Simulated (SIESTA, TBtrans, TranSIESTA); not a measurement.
# Transport through 11 atomic layers of GaAs(001), As-terminated, between Au(100) leads (relaxed at zero bias, lead layers held), part 4 of 4

Aim: how much does the transmission of 11 atomic layers of GaAs(001), As-terminated, between Au(100) leads (relaxed at zero bias, lead layers held) hang on the level of theory, and what does each level cost? The current runs along the third cell vector; the first and last atoms are layers of the leads.

SIESTA 5.4.2, TranSIESTA 5.4.2 and TBtrans 5.4.2; PBE, numerical atomic orbitals (DZP), PseudoDojo norm-conserving files converted to PSML; other levels are named step by step (the session's first sound run).

So far, conductance (G₀): step 5 (transmission at zero bias) 0.0807; step 7 (case periodic cell) 0.0797; step 9 (case basis SZP, periodic cell) 0.0696; step 11 (LDA PseudoDojo norm-conserving, case functional LDA, periodic …) 0.105.

**13. T(E) at 0 V**

This step: PBE, numerical atomic orbitals (DZP), PseudoDojo norm-conserving files converted to PSML; Hamiltonian of the periodic cell between leads' self-energies (TBtrans 5.4.2).

TBT.fdf reads:

```
TS.Voltage 0 eV
TBT.HS DEV.TSHS
%block TBT.k
  24 0 0 0.0
  0 24 0 0.0
  0 0 1 0.0
%endblock TBT.k
%block TBT.Contour.line
  from -0.62 eV to 0.62 eV
  delta 0.04 eV
  method mid-rule
%endblock TBT.Contour.line
TBT.T.Bulk true
TBT.DOS.Gf true
TBT.T.Eig 0
TBT.Elecs.Eta 0.0001 eV
%include DEV.fdf
```

Command:

```
$ OMP_NUM_THREADS=1 mpirun -n 8 tbtrans TBT.fdf > dense.tbt0.out
```

Log:

```text
[set-up: chosen lines alone; mixer, timer, moment and ruler lines and repeats of a warning are left out throughout]
                           *  WELCOME TO TBtrans  *
reinit: Reading from file TBT.fdf
reinit: System Label: DEV
tbt: Number of transport k-points = 290
tbt: Electronic temperature (reference)             =  300.0000 K
tbt: No applied bias
tbt:           >> Electrodes <<
tbt: >> Left
tbt:   Chemical shift                               =    0.000000 eV
tbt:   Electronic temperature                       =  300.000000 K
[...]
tbt:   Electronic temperature                       =  300.000000 K
tbt:   Electrode self-energy imaginary Eta          =  0.1000E-03 eV
ts:              >> TBtrans contour <<
 Left principal cell is perfect!
 Right principal cell is perfect!
Region (21): [A]-device
  [ 9 -- 29 ]
  [ 1 -- 8 ]
  [ 9 -- 14 ]
  [ 30 -- 37 ]
  [ 23 -- 29 ]
Region (4): [TRI] device region
tbt: [memory] sum of electrode and sparse: 12.457 MB
tbt: Estimated file size of DEV.TBT.nc: 23.851 MB
[...]
Currents (ensure entire Fermi function window):
Left -> Right, V [V] / I [A]:  0.00000     V /  0.00000     A
Left -> Right, V [V] / P [W]:  0.00000     V /  0.00000     W
```

Run time: 6.9 min. Hardware: 8 MPI ranks of Arm Neoverse V2, shared host; peak memory 0.45 GiB.

One spin. Transmission against energy, zero at the Fermi level:

```csv
energy (eV),transmission
-0.600,0.0554
-0.480,0.0602
-0.320,0.0589
-0.240,0.0728
-0.200,0.0674
-0.080,0.0572
0.000,0.0589
0.080,0.0748
0.200,0.0900
0.320,0.114
0.440,0.141
0.480,0.141
0.600,0.136
```

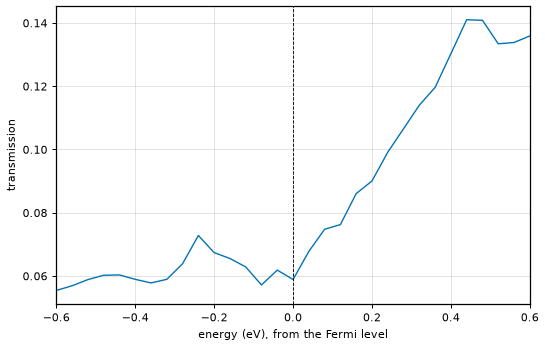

Transmission against energy.

The conductance is 0.0631 G0, 22 % under that of the case PBE, DZP. Per area that is a resistance of 0.0356 Ω µm².

**14. The ladder of levels**

This step: transmission of one junction over levels of basis, functional and code, with cost (SIESTA post-processed).

The levels are set side by side. They share one geometry, unless a row names other leads, so they differ by the settings that each row names.

Times from shared hosts. Ladder, by row:

```csv
level,program,"T at E_F, sum over listed spins",conductance (G0),r.m.s. of T(E) from the first row,"core-minutes, all zero-bias steps"
"PBE, DZP",TBtrans,0.07331,0.0807,0,58.33
periodic cell,TBtrans,0.07507,0.0797,0.00706,49.44
"basis SZP, periodic cell",TBtrans,0.05911,0.0696,0.01462,19.45
"functional LDA, periodic cell",TBtrans,0.1096,0.105,0.02319,47.87
"periodic cell, transverse k mesh 24×24",TBtrans,0.05889,0.06312,0.01328,91.28
```

1e-10 stands for smaller values and for energies where a level's lead has no channel. Table of transmission by energy, zero at the Fermi level:

```csv
energy (eV),"PBE, DZP",periodic cell,"basis SZP, periodic cell","functional LDA, periodic cell","periodic cell, transverse k mesh …"
-0.600,0.0374,0.0377,0.0381,0.0459,0.0554
-0.400,0.0469,0.0475,0.0489,0.0552,0.0589
-0.200,0.0691,0.0732,0.0648,0.0860,0.0674
-0.040,0.0908,0.0915,0.0733,0.104,0.0619
0.000,0.0733,0.0751,0.0591,0.110,0.0589
0.040,0.0858,0.0765,0.0854,0.0975,0.0678
0.200,0.103,0.0934,0.0760,0.121,0.0900
0.240,0.112,0.114,0.0850,0.177,0.0991
0.360,0.117,0.119,0.105,0.170,0.120
0.400,0.144,0.115,0.102,0.128,0.130
0.440,0.124,0.143,0.119,0.130,0.141
0.600,0.122,0.119,0.110,0.139,0.136
```

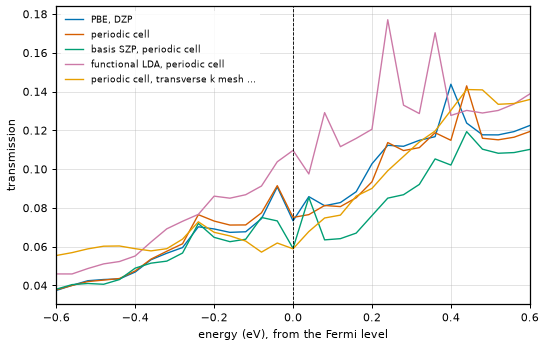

Transmission, plotted against energy.

**15. Outcome**

```json
{
  "conductance, PBE, DZP": "0.0807 G₀",
  "conductance, periodic cell": "0.0797 G₀",
  "conductance, basis SZP, periodic cell": "0.0696 G₀",
  "conductance, functional LDA, periodic cell": "0.105 G₀",
  "conductance, periodic cell, transverse k mesh 24×24": "0.0631 G₀",
  "largest force component left on a free atom in the relaxation shown, at its settings": "0.0693 eV/Å"
}
```

What this shows: The conductance is 0.0807 G0 by PBE, DZP and spans 0.0631 (periodic cell, transverse k mesh 24×24) to 0.105 G0 (functional LDA, periodic cell) over the 5 levels of the ladder counted here; side tests aren't counted. So the choice matters moderately. In the case PBE, DZP the junction passes 4.2 % of what the lead's channels allow. Among rungs that give a conductance the cost spans 19 to 91 core-minutes on shared hosts, where costs within about 30 % count as alike and the number of cycles enters too; among the ladder's rungs the cheapest within 10 % of the conductance by PBE, DZP is periodic cell or PBE, DZP, a match at the Fermi level that need not hold over the whole curve. In the case basis SZP, periodic cell T(E) doesn't run one way near the Fermi level; it lies from 0.059 to 0.085 within 0.08 eV. T(E) is not on one transverse mesh throughout (12×12 and 24×24), so differences between cases hold the meshes' errors too. TranSIESTA warns that the electrodes have fewer than the 20 k-points along the current that it recommends. The first level has open boundaries; rungs on a periodic cell are best compared with each other, since against an open run the change of boundary enters too. The barrier is strained to the lead's lattice, with one termination and registry; semilocal functionals give it too small a gap. Spin-orbit coupling is left out. Of the session's 17 records, 4 are not shown: repeated electrode runs and relaxations, cycles of the same form as earlier ones, some side tests of settings, or summaries that rest on unsound runs.

[Logs are printed without paths, hosts, clocks, repeated set-up lines and the standing remarks that a program may print on its own settings, such as how far it seeks lower states.]

[Hosts, paths, dates, database ids (printed as entryN), source tags and the programs' standing remarks are cut or masked in the printed files.]

[The hand estimate by Mott's formula is printed only where it lies within 25 % of the full integral.]
